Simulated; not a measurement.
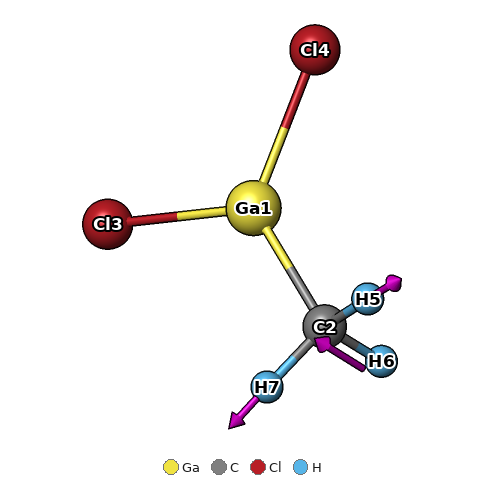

The arrows show one normal mode. Harmonic vibrations computed with RKS PBE0-D4/def2-TZVP at a stationary point of the same level.

What kind of motion is it?

Answer. Mostly out-of-phase stretching of 3 C–H bonds.

At what wavenumber does it lie?

Answer. 3155 cm⁻¹; it is mode 14 of 15 counted from the lowest.

The PBE0-D4/def2-TZVP vibrational analysis behind this (7 atoms in its input) needed 14 s on one NVIDIA H100 GPU, with 11 threads of AMD EPYC 7R13. The host was shared with other jobs. The program was a development build.
